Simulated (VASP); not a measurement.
# 1T-HfS₂ monolayer: electron bands, by element

1T-HfS₂ monolayer, a = 3.602 Å in the plane. A PBE calculation by VASP (a plane-wave cutoff of 350 eV and 12 × 12 × 1 k-points). The size of the dots shows how much of each state lies on each element, as shares of the weight projected on atoms.

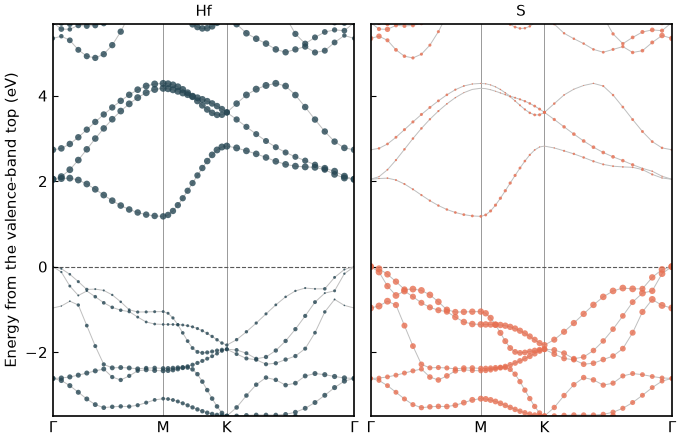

At the valence-band top, at Γ, 94 % of the weight lies on S and 6 % on Hf. At the conduction-band bottom, at M, 84 % of the weight lies on Hf and 16 % on S. Along this path the valence-band top lies at Γ and the conduction-band bottom at M. The gap between them is 1.18 eV and indirect; the smallest vertical gap is 2.04 eV, at Γ. PBE as a rule gives too small a gap, so the measured one is probably larger. Spin–orbit coupling is left out.

The run (VASP, SCF and bands, PBE+D3(BJ), HfS2, 3 atoms, k-mesh 12×12×1, cutoff 350 eV) took 25 s on 4 MPI ranks of AMD EPYC 7R43 (Zen 3), shared host.
